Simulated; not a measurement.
**Single-point calculation of HfC**

HfC (Pm-3m, 2 atoms in the cell), computed with DFT, PBEsol, plane waves, PAW, spin-orbit coupling, Ueff = 3 eV on Hf d.

The structure was built on a prototype by a generator; it need not be a known phase.

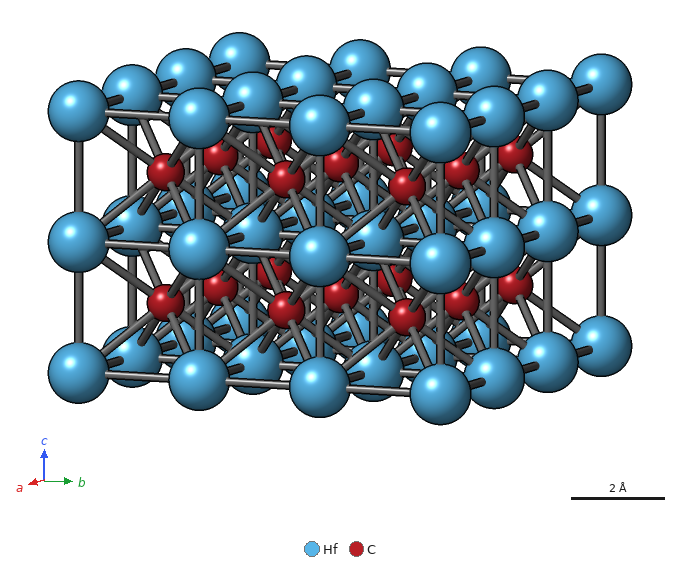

**Figure 1.** The structure (ball-and-stick view of the cell of the calculation, repeated 3 × 3 × 2, seen slightly off an axis). Near neighbours in the crystal (not all of them lie inside the picture): Hf has 8 C at 2.48 Å and 6 Hf at 2.87 Å; C has 8 Hf at 2.48 Å.

Input
```yaml
crystal:
  lattice:
    - [2.8686668586, 0.0, 0.0]
    - [0.0, 2.8686668586, 0.0]
    - [0.0, 0.0, 2.8686668586]
  atoms:
    - { symbol: Hf, position: [0.0, 0.0, 0.0] }
    - { symbol: C, position: [0.5, 0.5, 0.5] }
basis:
  ecutwfc: 420
  ecutrho_ratio: 4
kpoints:
  mp_grid: { grid: [10, 10, 10] }
hamiltonian:
  xc: pbesol
  hubbard: { sites: [{ species: Hf, l: d, u_eff: 3.0 }], double_counting: fll }
scf:
  occupations: { method: gaussian, width: 0.05 }
output:
  forces: true
  stress: true
magnetization:
  noncollinear: true
  spin_orbit: true
```

Hardware: 4 threads of Intel Xeon @ 2.70GHz, 189 GiB of memory available, shared host.

Launch command:
```bash
dft run input.yaml --threads 4 --pin off --max-ram 9216MiB --backend cpu --events-out ev --progress --plain --runs-dir out
```

The program's output
```
Hf: projections on atomic orbitals take those of the free atom [Kr 4d10] 4f14 5s2 5p6 5d2 6s2, of charge +0.00 (hamiltonian.pseudopotentials.projection_atoms); the dataset's partial waves leave at most 1.3e-6 of an orbital's norm unspanned inside its sphere
C: projections on atomic orbitals take those of the free atom [He] 2s2 2p2, of charge +0.00 (hamiltonian.pseudopotentials.projection_atoms); the dataset's partial waves leave at most 1.6e-13 of an orbital's norm unspanned inside its sphere
Engine: dft, x86_64-unknown-linux-gnu
Pseudopotentials: kind: paw_fr
Pseudopotential: Hf, paw_fr, valence charge 26, recommended cutoff 420 eV (normal), Hf.paw#standard-fr
Pseudopotential: C, paw_fr, valence charge 4, recommended cutoff 420 eV (normal), C.paw#standard-fr
Functional definition: PBEsol
  exchange = pbesol_x
  correlation = pbesol_c
non-collinear run that drives no moment, with spin-orbit: no starting moment large enough to seed its density (crystal.atoms[].spin), no starting occupations that ask for one, no magnetisation constraint and no magnetic field, so the semilocal B_xc is pinned to zero
Crystal: 2 atoms, lattice volume = 23.607 Å³
Basis set: ecut = 420 eV, 461 PW (Γ), exchange–correlation on 40×40×40 points (8 copies of the dense FFT grid, shifted against one another)
Bands: 38, of which v1, the nominal top of the filled ones, is band 30 counted from 1 (29 counted from 0)
Symmetry: 48 space group operations + 48 with time reversal
Magnetic group: BNS 221.93 (UNI 1595), of the structure as read, at distance tolerance 2.9e-5 Å
k-points: 56 of 1000
Projection manifold: j_resolved (fully-relativistic pseudo-atomic orbitals)
Non-local potential: Hf, projectors of the file, l = 0: 3, l = 1: 4, l = 2: 4, l = 3: 6
Non-local potential: C, projectors of the file, l = 0: 2, l = 1: 4, l = 2: 2
PAW form: soft (Blöchl's): semilocal exchange-correlation on the pseudo side does not see the compensation charge
PAW frozen core: Hf, regenerated for the run's functional, and the local potential with it (the file was generated under x = pbe(κ = 0.804, μ = 0.2195149727645171), c = pbe(β = 0.06672455060314922))
PAW frozen core: C, regenerated for the run's functional, and the local potential with it (the file was generated under x = pbe(κ = 0.804, μ = 0.2195149727645171), c = pbe(β = 0.06672455060314922))
PAW one-centre angular grid: Hf, 590 points (default); XC on 64 Gauss nodes
PAW one-centre angular grid: C, 110 points (default); XC on 64 Gauss nodes
Initial density: superposition of atomic densities (chi_scale 0.1, normalization cell, long waves kept (reshape's long-wave potential 0.00 eV rms))
Initial wavefunctions: pseudopotential atomic-orbital guess
Functional: x = pbesol(κ = 0.804, μ = 0.12345679012345678), c = pbesol(β = 0.046)
SCF iter   1: F=—  HF=-15859.672271 eV  |F-HF|=—  |Δ(HF+E_count)|=         —  Δρ=9.49e-2  dr2=3.38e0  dr2_m=0.00e0 (ungated)  ethr=3.10e-3  |M|=0.00e0 ∫|m|=0.00e0 μB  |m|>n=0.0e0 m-floor=0.0e0 τ_xc=0.0e0  β_m=0.30  ⟨swp⟩=5.1  Hψ=8497  notcnv=0  defer=6
preconditioner: auto → none  [metal: Δε(μ)=0.005 eV  Ē_g=17.948 eV  σ=0.050 eV  W_gap=0.06  n_scr=6 (ndim 8)  ℏωp=40.4 eV  f_vac=0.000  D(μ)=1.63/eV (n_scr^D=18)  sad-step TF]
SCF iter   2: F=—  HF=-15859.249093 eV  |F-HF|=—  |Δ(HF+E_count)|=   4.23e-1  Δρ=4.95e-2  dr2=8.71e-1  dr2_m=0.00e0 (ungated)  ethr=3.10e-3  |M|=0.00e0 ∫|m|=0.00e0 μB  |m|>n=0.0e0 m-floor=0.0e0 τ_xc=0.0e0  β_m=0.44  ⟨swp⟩=2.0  Hψ=2866  notcnv=0  defer=150
SCF iter   3: F=—  HF=-15859.139209 eV  |F-HF|=—  |Δ(HF+E_count)|=   1.10e-1  Δρ=1.42e-2  dr2=2.30e-2  dr2_m=0.00e0 (ungated)  ethr=2.90e-3  |M|=0.00e0 ∫|m|=0.00e0 μB  |m|>n=0.0e0 m-floor=0.0e0 τ_xc=0.0e0  β_m=0.55  ⟨swp⟩=2.0  Hψ=2852  notcnv=0  defer=148
SCF iter   4: F=—  HF=-15859.164357 eV  |F-HF|=—  |Δ(HF+E_count)|=   2.51e-2  Δρ=6.09e-3  dr2=6.62e-3  dr2_m=0.00e0 (ungated)  ethr=7.67e-5  |M|=0.00e0 ∫|m|=0.00e0 μB  |m|>n=0.0e0 m-floor=0.0e0 τ_xc=0.0e0  β_m=0.56  ⟨swp⟩=2.0  Hψ=4168  notcnv=0  defer=152
SCF iter   5: F=—  HF=-15859.166237 eV  |F-HF|=—  |Δ(HF+E_count)|=   1.88e-3  Δρ=1.29e-3  dr2=3.80e-4  dr2_m=0.00e0 (ungated)  ethr=2.21e-5  |M|=0.00e0 ∫|m|=0.00e0 μB  |m|>n=0.0e0 m-floor=0.0e0 τ_xc=0.0e0  β_m=0.62  ⟨swp⟩=2.1  Hψ=3392  notcnv=0  defer=152
SCF iter   6: F=—  HF=-15859.166467 eV  |F-HF|=—  |Δ(HF+E_count)|=   2.30e-4  Δρ=2.47e-4  dr2=7.64e-6  dr2_m=0.00e0 (ungated)  ethr=1.27e-6  |M|=0.00e0 ∫|m|=0.00e0 μB  |m|>n=0.0e0 m-floor=0.0e0 τ_xc=0.0e0  β_m=0.81  ⟨swp⟩=2.1  Hψ=3696  notcnv=0  defer=152
SCF iter   7: F=—  HF=-15859.166475 eV  |F-HF|=—  |Δ(HF+E_count)|=   8.05e-6  Δρ=3.66e-5  dr2=1.83e-7  dr2_m=0.00e0 (ungated)  ethr=2.55e-8  |M|=0.00e0 ∫|m|=0.00e0 μB  |m|>n=0.0e0 m-floor=0.0e0 τ_xc=0.0e0  β_m=0.91  ⟨swp⟩=2.1  Hψ=3300  notcnv=0  defer=152
SCF iter   8: F=-15859.166475 eV  HF=-15859.166475 eV  |F-HF|=9.80e-9  |Δ(HF+E_count)|=   2.86e-7  Δρ=7.27e-6  dr2=5.38e-9  dr2_m=0.00e0 (ungated)  ethr=3.33e-10  |M|=0.00e0 ∫|m|=0.00e0 μB  |m|>n=0.0e0 m-floor=0.0e0 τ_xc=0.0e0  ⟨swp⟩=4.8  Hψ=8086  notcnv=0
SCF 1 converged in 8 iterations: F = -15859.166475 eV  dr2 = 5.38e-9
  greatest PAW one-centre occupation: 0.998 electrons in one spin orbital (limit 2), on the Hf atom at site 0 (counted from 0), in its partial waves of l = 0
SCF converged after 8 iterations
Magnetization: |M| = 0.0000 μB,  M = (+0.0000, +0.0000, +0.0000) μB
Absolute magnetization: 0.0000 μB (∫|m|)
  site 0: m = (+0.0000, +0.0000, +0.0000) μB, |m| = 0.0000 μB  (R = 1.02 Å)
  site 1: m = (+0.0000, +0.0000, +0.0000) μB, |m| = 0.0000 μB  (R = 1.02 Å)
Free energy (F): -15859.166475 eV
Harris-Foulkes:  -15859.166475 eV  (|F-HF|=9.80e-9)
Internal energy: -15859.165741 eV  (E = F + TS)
E sigma→0 (E₀):  -15859.166108 eV
Entropy (-TS):   -0.000734 eV (-0.367 meV/atom)
Fermi energy:    22.131087 eV
--- Per-component energies (eV) ---
  E_band       = 151.286829
  E_kinetic    = 513.562924
  E_local      = -4865.055024  (includes V_loc(G=0)·N_el)
  E_nonlocal   = -1212.483764
  E_hartree    = 2313.791497
  E_xc         = -346.442575
  E_vxc        = -327.060959  (∫ρ·V_xc dr)
  E_hubbard    = 3.055832  (on-site DFT+U / exact-exchange correction)
  E_vhub       = 1.832682  (the Hubbard potential's part of the band-sum identity)
  E_paw        = -6920.432646  (= ΣΔE_a)
  E_vpaw       = 1412.906875  (= ΣTr[D̂ρ^β])
  E_aug_tail   = 0.000005  (compensation charges beyond the density's cutoff)
  E_ewald      = -5346.439103
  E_core_change = 1.277113  (= ΣΔE_core)
  E_smearing   = -0.000734  (= −TS)
  E_closure    = 0.000000  (closes the sum)
  Σ components = -15859.166475   (vs F -15859.166475, Δ=0.00e0)
--- Hubbard shell moments (per corrected site; Tr N, ν in electrons; μ in μ_B) ---
  shell 0: Tr N=2.8527  μ_S=(-0.0000, -0.0000, +0.0000)  μ_L=(+0.0000, -0.0000, +0.0000)  μ=(+0.0000, -0.0000, +0.0000)  ν=0.0335 (axis n/a)
--- Forces (eV/Å), atoms counted from 1 ---
  atom   1  Hf    -0.00000000    -0.00000000    -0.00000000
  atom   2  C     -0.00000000     0.00000000     0.00000000
  max |Σ_I F_I| component: 4.01e-25 eV/Å
--- Stress (GPa, compression-positive) ---
        4.426212      -0.000000       0.000000
       -0.000000       4.426212       0.000000
        0.000000       0.000000       4.426212
  P = ⅓ Tr σ = 4.4262 GPa (44.262 kbar)
Occupation matrices written to [file]
```

Summary

| quantity | value |
| --- | --- |
| outcome | converged |
| space group (tolerance 0.01 Å) | Pm-3m (221) |
| electrons treated | 30 |
| free energy | −15859.1665 eV |
| Fermi energy | 22.131 eV |
| net moment of the cell | 0.00 μB |
| integrated absolute moment | 0.00 μB |
| pressure | 4.43 GPa |
| largest force (length of the vector) | under 0.001 eV/Å |
| wall time | 6 s (CPU time 19 s) |
| peak memory | 0.63 GiB |

Remarks

Settings chosen away from the usual ones: hamiltonian.hubbard = {"sites": [{"species": "Hf", "l": "d", "u_eff": 3.0}], "double_counting": "fll"}.
